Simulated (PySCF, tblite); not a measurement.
# C2H12GeN2Si: geometry, infrared bands and NMR shifts

What infrared bands and NMR shifts should C2H12GeN2Si (`C[CH2][GeH2][NH][SiH2]N`) show?

Computed with tblite 0.8.0 and PySCF 2.14.0, with density-fitted response routines of our own, on a single molecule in the gas phase. Atoms are numbered from 0 throughout.

**1. The starting structure**

18 atoms, charge 0, multiplicity 1; geometry from: force field or distance geometry start.

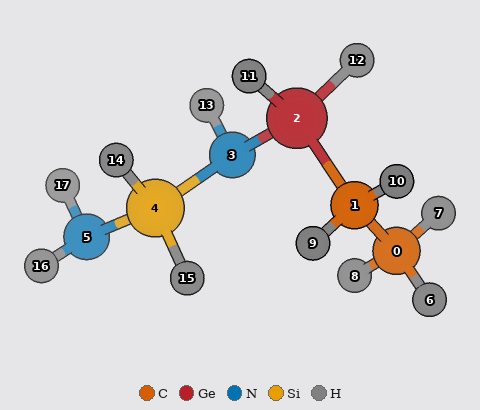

The starting geometry (carbon orange, germanium red, nitrogen blue, silicon amber, hydrogen grey), atoms numbered.

**2. Geometry optimisation with GFN2-xTB**

What the job is given:

```
{"job": {"kind": "relax", "xc": "GFN2-xTB", "basis": "xTB"}, "charge": 0, "multiplicity": 1}
C     -2.332400     0.966600     0.040100
C     -1.479800     0.298300     1.083800
Ge    -0.579500    -1.278400     0.348500
N      0.350000    -0.804900    -1.208900
Si     1.751000     0.183200    -0.694900
N      2.765900     0.531800    -2.133400
H     -2.846000     1.855000     0.482300
H     -3.107800     0.268300    -0.325900
H     -1.709000     1.306500    -0.809200
H     -0.711300     1.005600     1.464400
H     -2.109200    -0.025700     1.948100
H      0.374000    -1.883300     1.397100
H     -1.669400    -2.328900    -0.006100
H      0.742200    -1.700700    -1.594100
H      2.547000    -0.531300     0.300500
H      1.275000     1.454400    -0.117100
H      3.594400     1.080400    -1.784300
H      3.136300    -0.390600    -2.469200
```

Launch:

```bash
$ OMP_NUM_THREADS=1 python probes_run.py task.json out
```

This one command runs all jobs of the session in turn.

Log:

```text
step      E/eV     max force
  0    -541.87135    1.895
  1    -542.06326    1.117
  2    -542.14100    0.697
  3    -542.17174    0.738
  4    -542.21135    0.624
  5    -542.23341    0.531
  6    -542.25936    0.683
  7    -542.28736    0.595
  8    -542.31316    0.414
  9    -542.32965    0.328
 10    -542.34088    0.295
 11    -542.34937    0.298
 12    -542.35735    0.231
 13    -542.36317    0.172
 14    -542.36696    0.187
 15    -542.37078    0.260
 16    -542.37555    0.288
 17    -542.38082    0.219
 18    -542.38559    0.205
 19    -542.39080    0.254
 20    -542.39652    0.262
 21    -542.40270    0.210
 22    -542.40771    0.187
 23    -542.41161    0.147
 24    -542.41488    0.283
 25    -542.41840    0.177
 26    -542.42167    0.160
 27    -542.42653    0.192
 28    -542.42970    0.234
 29    -542.43484    0.289
 30    -542.43733    0.263
 31    -542.44031    0.114
 32    -542.44210    0.148
 33    -542.44419    0.160
 34    -542.44599    0.126
 35    -542.44779    0.106
 36    -542.44927    0.093
 37    -542.45027    0.069
 38    -542.45115    0.167
 39    -542.45212    0.093
 40    -542.45386    0.076
 41    -542.45460    0.094
 42    -542.45560    0.082
 43    -542.45621    0.055
 44    -542.45687    0.054
 45    -542.45745    0.071
 46    -542.45793    0.068
 47    -542.45835    0.052
 48    -542.45885    0.047
 49    -542.45954    0.070
 50    -542.46036    0.075
 51    -542.46109    0.064
 52    -542.46160    0.055
 53    -542.46203    0.058
 54    -542.46254    0.070
 55    -542.46323    0.085
 56    -542.46413    0.068
 57    -542.46498    0.062
 58    -542.46571    0.067
 59    -542.46650    0.098
 60    -542.46725    0.107
 61    -542.46798    0.080
 62    -542.46863    0.067
 63    -542.46917    0.046
 64    -542.46958    0.053
 65    -542.46992    0.080
 66    -542.47022    0.053
 67    -542.47044    0.045
 68    -542.47055    0.019
 69    -542.47060    0.023
 70    -542.47067    0.026
 71    -542.47080    0.041
 72    -542.47094    0.038
 73    -542.47105    0.025
 74    -542.47112    0.027
 75    -542.47120    0.027
 76    -542.47133    0.043
 77    -542.47150    0.041
 78    -542.47164    0.022
 79    -542.47172    0.020
 80    -542.47178    0.025
 81    -542.47185    0.034
 82    -542.47194    0.030
 83    -542.47202    0.020
 84    -542.47208    0.021
 85    -542.47214    0.021
 86    -542.47223    0.030
 87    -542.47234    0.026
 88    -542.47243    0.019
 89    -542.47249    0.021
 90    -542.47256    0.024
 91    -542.47267    0.035
 92    -542.47280    0.034
 93    -542.47293    0.024
 94    -542.47302    0.025
 95    -542.47311    0.023
 96    -542.47322    0.029
 97    -542.47334    0.029
 98    -542.47342    0.018
 99    -542.47347    0.016
100    -542.47350    0.015
101    -542.47354    0.017
102    -542.47357    0.010
103    -542.47359    0.008
```

Step by step: (not every step is listed)

| step | energy from step 0 (eV) | largest force (eV/Å) |
| --- | --- | --- |
| 0 | 0.0000 | 1.8954 |
| 1 | -0.1919 | 1.1168 |
| 2 | -0.2696 | 0.6971 |
| 3 | -0.3004 | 0.7381 |
| 4 | -0.3400 | 0.6241 |
| 5 | -0.3621 | 0.5312 |
| 6 | -0.3880 | 0.6835 |
| 7 | -0.4160 | 0.5948 |
| 8 | -0.4418 | 0.4140 |
| 17 | -0.5095 | 0.2190 |
| 26 | -0.5503 | 0.1599 |
| 35 | -0.5764 | 0.1057 |
| 44 | -0.5855 | 0.0544 |
| 53 | -0.5907 | 0.0580 |
| 62 | -0.5973 | 0.0667 |
| 71 | -0.5995 | 0.0410 |
| 80 | -0.6004 | 0.0252 |
| 89 | -0.6011 | 0.0207 |
| 98 | -0.6021 | 0.0184 |
| 99 | -0.6021 | 0.0158 |
| 100 | -0.6021 | 0.0154 |
| 101 | -0.6022 | 0.0168 |
| 102 | -0.6022 | 0.0104 |
| 103 | -0.6022 | 0.0077 |

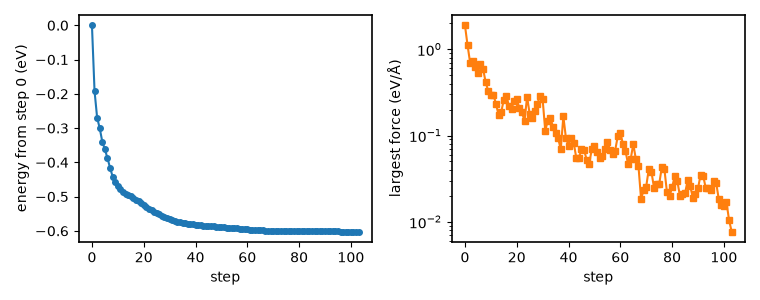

Energy and force, step by step.

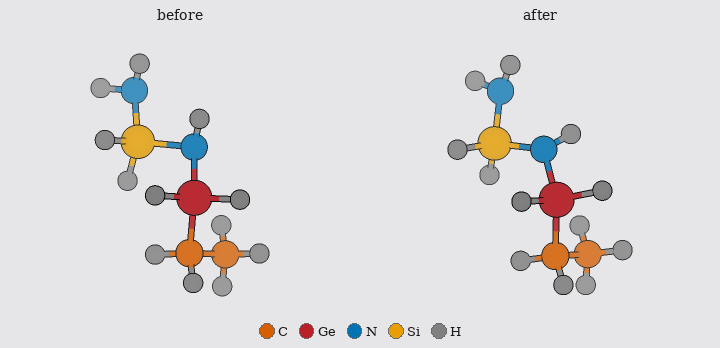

The geometry before (left) and after (right).

Close pairs (by a distance rule), those that changed most:

| bond | before (Å) | after (Å) | change (Å) |
| --- | --- | --- | --- |
| Si4–N5 | 1.795 | 1.725 | -0.070 |
| N3–Si4 | 1.790 | 1.730 | -0.060 |
| Ge2–N3 | 1.874 | 1.818 | -0.057 |
| N5–H16 | 1.053 | 1.006 | -0.047 |
| Ge2–H12 | 1.555 | 1.511 | -0.044 |
| N3–H13 | 1.051 | 1.008 | -0.043 |
| N5–H17 | 1.049 | 1.008 | -0.041 |
| Ge2–H11 | 1.541 | 1.507 | -0.033 |

The final coordinates are the input of the step that follows.

**3. Infrared spectrum with GFN2-xTB**

What the job is given:

```
{"job": {"kind": "ir", "xc": "GFN2-xTB", "basis": "xTB"}, "charge": 0, "multiplicity": 1}
C     -2.279876     0.965607     0.023070
C     -1.561560     0.201016     1.126134
Ge    -0.562004    -1.373250     0.439897
N      0.655032    -0.927998    -0.835091
Si     1.901994     0.242295    -0.576658
N      2.721093     0.311166    -2.093194
H     -2.799067     1.835508     0.423526
H     -3.012716     0.327235    -0.468967
H     -1.568253     1.307235    -0.727728
H     -0.848549     0.858285     1.628279
H     -2.279236    -0.124330     1.880296
H      0.218362    -2.037657     1.545402
H     -1.455974    -2.403130    -0.209796
H      0.305622    -0.944767    -1.780828
H      2.649066    -0.239215     0.592654
H      1.441981     1.620531    -0.352037
H      3.494458     0.950647    -2.164878
H      2.970869    -0.562861    -2.528384
```

Log:

```text
mode    cm-1     km/mol
  1      38.0      0.76
  2      44.1      0.06
  3      80.0      0.27
  4     126.2      2.03
  5     152.8      4.21
  6     196.0      1.02
  7     211.1      0.66
  8     240.5     18.54
  9     258.9      6.18
 10     392.4     68.92
 11     443.0     74.79
 12     526.9     80.39
 13     535.2     28.86
 14     570.2     26.06
 15     591.9     36.58
 16     602.0    252.74
 17     654.9     93.32
 18     682.9    157.48
 19     734.1    378.15
 20     738.5     32.04
 21     808.3    190.59
 22     810.8    147.41
 23     839.4    123.34
 24     884.0    143.65
 25     923.9    325.28
 26     962.1      1.09
 27    1004.9      8.03
 28    1068.1      8.16
 29    1135.4    229.25
 30    1232.1      6.07
 31    1254.6      2.59
 32    1412.4      1.30
 33    1461.8      0.97
 34    1501.2      1.73
 35    1504.9      2.19
 36    1531.1     48.26
 37    1900.3    328.38
 38    1970.5    529.69
 39    2162.5    487.34
 40    2198.9    203.40
 41    2950.6     46.82
 42    2970.8     30.33
 43    3004.4     55.68
 44    3006.3     50.30
 45    3014.7     25.42
 46    3445.0      2.28
 47    3475.8      2.51
 48    3518.8      2.45
```

The strongest bands and the atoms that carry them (share of the mass-weighted mode):

| cm⁻¹ | km/mol | atoms |
| --- | --- | --- |
| 602 | 252.7 | H16 26 %, N5 21 %, H17 21 %, H14 12 % |
| 734 | 378.1 | H14 27 %, H15 20 %, H12 12 % |
| 924 | 325.3 | N3 34 %, Si4 31 %, H13 14 % |
| 1135 | 229.2 | H13 78 %, N3 18 % |
| 1900 | 328.4 | H12 64 %, H11 35 % |
| 1970 | 529.7 | H11 63 %, H12 35 % |
| 2162 | 487.3 | H15 65 %, H14 30 % |
| 2199 | 203.4 | H14 67 %, H15 31 % |

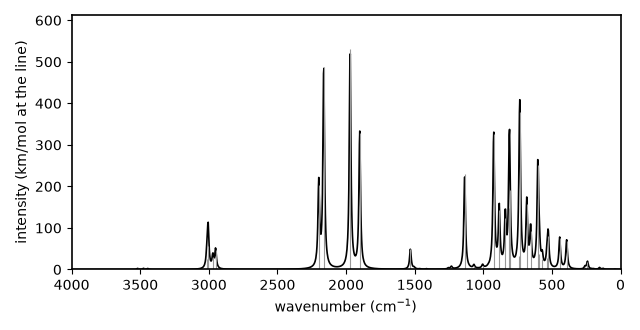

The infrared spectrum from these modes, unscaled. Lines are broadened to a width of 14 cm⁻¹ (Lorentzian).

**4. NMR shieldings: PBE0/pcSseg-1**

Settings changed since step 3:

```diff
@@ -1,2 +1,2 @@
-{"job": {"kind": "ir", "xc": "GFN2-xTB", "basis": "xTB"}, "charge": 0, "multiplicity": 1}
+{"job": {"kind": "nmr", "xc": "PBE0", "basis": "pcSseg-1"}, "charge": 0, "multiplicity": 1}
 C     -2.279876     0.965607     0.023070
```

With the program's defaults for keys left out, this is: GIAO PBE0/pcSseg-1 NMR shielding, non-relativistic, gas phase.

Log:

```text
coarse grid: 64096 points
cycle   1  E = -2558.4957663527  dE = -3.261e-01  |g| = 1.046e+00  |ddm| = 3.773e+00
cycle   2  E = -2558.3928620848  dE =  1.029e-01  |g| = 1.222e+00  |ddm| = 1.425e+00
cycle   3  E = -2558.6176383788  dE = -2.248e-01  |g| = 1.509e-01  |ddm| = 9.735e-01
cycle   4  E = -2558.6219756125  dE = -4.337e-03  |g| = 6.329e-02  |ddm| = 1.657e-01
cycle   5  E = -2558.6226649977  dE = -6.894e-04  |g| = 1.119e-02  |ddm| = 5.599e-02
cycle   6  E = -2558.6226926374  dE = -2.764e-05  |g| = 3.479e-03  |ddm| = 1.239e-02
cycle   7  E = -2558.6226947013  dE = -2.064e-06  |g| = 6.984e-04  |ddm| = 2.786e-03
final grid: 133832 points
cycle   8  E = -2558.6227392136  dE = -8.990e-08  |g| = 8.496e-04  |ddm| = 2.269e-03
cycle   9  E = -2558.6227390895  dE =  1.241e-07  |g| = 1.190e-03  |ddm| = 1.482e-03
cycle  10  E = -2558.6227393552  dE = -2.657e-07  |g| = 8.573e-05  |ddm| = 8.577e-04
cycle  11  E = -2558.6227393568  dE = -1.668e-09  |g| = 2.727e-05  |ddm| = 1.072e-04
cycle  12  E = -2558.6227393569  dE = -1.201e-10  |g| = 3.973e-06  |ddm| = 2.259e-05
converged SCF energy = -2558.6227393569

GIAO shielding tensors (ppm)
atom      isotropic    diamagn.    paramagn.     s11        s22        s33       span
  0 C      176.329     247.503     -71.173    167.017    174.499    187.472     20.455
  1 C      173.646     252.155     -78.509    165.252    175.478    180.209     14.958
  2 Ge    1402.459    2756.162   -1353.703   1242.102   1430.616   1534.660    292.558
  3 N      262.536     328.626     -66.090    226.889    272.528    288.190     61.301
  4 Si     381.145     880.698    -499.552    352.953    357.846    432.637     79.684
  5 N      253.615     314.897     -61.281    211.876    259.026    289.944     78.068
  6 H       30.258      28.515       1.742     25.113     27.246     38.415     13.302
  7 H       30.743      29.997       0.747     26.050     28.839     37.341     11.291
  8 H       30.336      32.109      -1.773     24.732     30.814     35.461     10.729
  9 H       30.594      33.120      -2.526     26.376     28.944     36.464     10.087
 10 H       30.925      30.615       0.311     25.512     28.944     38.319     12.807
 11 H       27.003      30.081      -3.078     20.000     22.405     38.604     18.605
 12 H       27.208      29.740      -2.532     20.453     22.543     38.626     18.173
 13 H       31.871      35.174      -3.304     22.292     29.832     43.487     21.195
 14 H       26.517      30.920      -4.403     22.566     25.522     31.461      8.895
 15 H       26.544      31.689      -5.145     22.252     26.282     31.098      8.846
 16 H       31.722      28.428       3.294     24.236     26.706     44.223     19.987
 17 H       31.441      29.804       1.637     23.932     28.880     41.509     17.577
```

It took 1.7 min on 1 thread of Intel Xeon at 2.50GHz, shared host; peak memory 0.99 GiB.

Shifts follow as δ = σ(reference) − σ, with reference shieldings (ppm) from runs at the same level and on the same kind of geometry: ¹H TMS 31.72, ¹³C TMS 186.9, ²⁹Si TMS 349.2, ¹⁵N NH3 267.7, ⁷³Ge GeMe4 1331. The references are single molecules in the gas phase, so shifts against H2O, NH3, PH3, H3PO4 or CFCl3 are not on the usual liquid scales and can be off by tens of ppm. Atoms listed in one row are averaged.

| atoms | environment | σ (ppm) | δ (ppm) |
| --- | --- | --- | --- |
| C1 | sp3 CH2 bonded to Ge | 173.6 | 13.3 |
| C0 | methyl carbon | 176.3 | 10.6 |
| H14, H15 | hydrogen on a silicon bonded to 2 N | 26.53 | 5.19 |
| H11, H12 | hydrogen on a germanium bonded to C, N | 27.11 | 4.61 |
| H6, H7, H8 | hydrogen on a methyl carbon | 30.45 | 1.27 |
| H9, H10 | hydrogen on an sp3 CH2 bonded to Ge | 30.76 | 0.96 |
| H16, H17 | hydrogen on a nitrogen bonded to Si | 31.58 | 0.14 |
| H13 | hydrogen on a nitrogen bonded to Ge, Si | 31.87 | -0.15 |
| Ge2 | germanium bonded to C, N, 2 H | 1402 | -71 |
| N5 | nitrogen bonded to Si, 2 H | 253.6 | 14.1 |
| N3 | nitrogen bonded to Ge, Si, H | 262.5 | 5.2 |
| Si4 | silicon bonded to 2 N, 2 H | 381.1 | -32.0 |

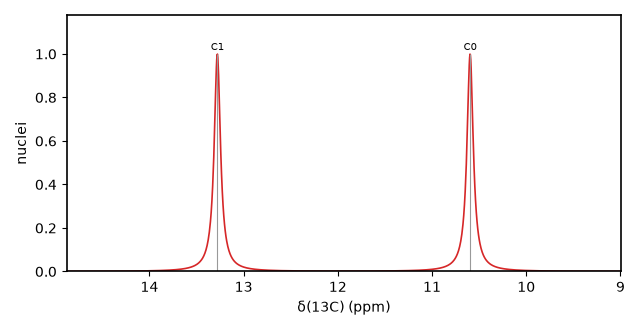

¹³C lines at the computed shifts, without couplings. Lines are broadened to a width of 0.08 ppm (Lorentzian).

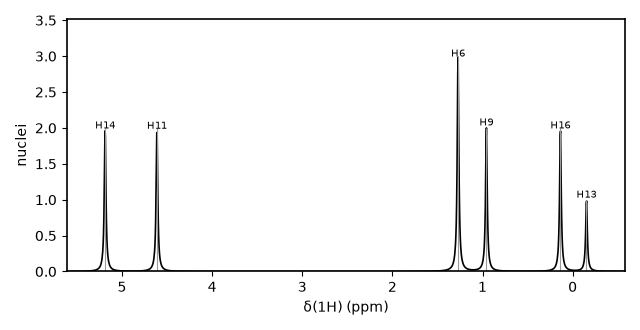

¹H lines at the computed shifts, without couplings. Lines are broadened to a width of 0.02 ppm (Lorentzian).

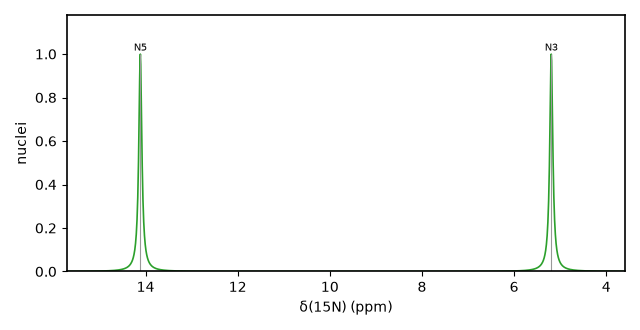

¹⁵N lines at the computed shifts, without couplings. Lines are broadened to a width of 0.08 ppm (Lorentzian).

The run also stored atomic charges by several schemes (e):

| atoms | Mulliken | IAO | Hirshfeld | ESP fit |
| --- | --- | --- | --- | --- |
| C0 | -0.28 | -0.41 | -0.12 | -0.22 |
| C1 | -0.53 | -0.51 | -0.15 | -0.03 |
| Ge2 | 0.59 | 0.75 | 0.38 | 0.27 |
| N3 | -0.88 | -0.91 | -0.34 | -0.72 |
| Si4 | 0.83 | 1.01 | 0.38 | 0.79 |
| N5 | -0.63 | -0.84 | -0.32 | -1.05 |

IAO charges:

C0 -0.41; C1 -0.51; Ge2 0.75; N3 -0.91; Si4 1.01; N5 -0.84; H6 0.14; H7 0.14; H8 0.14; H9 0.14; H10 0.14; H11 -0.11; H12 -0.10; H13 0.26; H14 -0.18; H15 -0.18; H16 0.26; H17 0.26

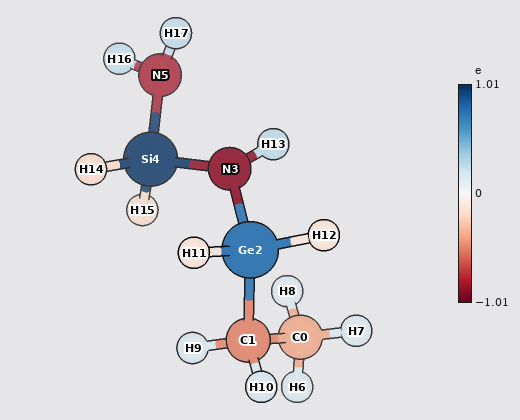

IAO charges, as colours on the atoms.

Mayer bond orders: C0–C1 1.03, C1–Ge2 0.93, Ge2–N3 0.87, N3–Si4 0.97, Si4–N5 1.04.

**5. Summary of results**

```
                                                              quantity                                    value
                             strongest single infrared mode (GFN2-xTB)                    1970 cm⁻¹, 530 km/mol
                                          zero-point energy (GFN2-xTB)                            85.5 kcal/mol
                                ¹³C shifts against TMS (PBE0/pcSseg-1)                           13.3, 10.6 ppm
¹H shifts against TMS (PBE0/pcSseg-1, means over atoms taken as alike)  5.19, 4.61, 1.27, 0.96, 0.14, -0.15 ppm
                             ⁷³Ge shifts against GeMe4 (PBE0/pcSseg-1)                                  -71 ppm
                                ¹⁵N shifts against NH3 (PBE0/pcSseg-1)                            14.1, 5.2 ppm
                               ²⁹Si shifts against TMS (PBE0/pcSseg-1)                                -32.0 ppm
```

What this shows: Relaxing lowered the energy by 0.602 eV in 103 steps; the close pair that moved most is Si4–N5, from 1.795 to 1.725 Å. All 48 modes are real, so the xTB geometry is a minimum. The strongest single mode, at 1970 cm⁻¹, moves mainly H11 and H12. GFN2-xTB is a fitted tight-binding method: band positions and strengths are rough. Its intensities can rank the bands wrongly. At PBE0/pcSseg-1: Shielding is most anisotropic at Ge2 (span 293 ppm, paramagnetic term -1354 ppm). Spin-orbit coupling is left out, which matters for shieldings and couplings at and beside the heavy atoms.
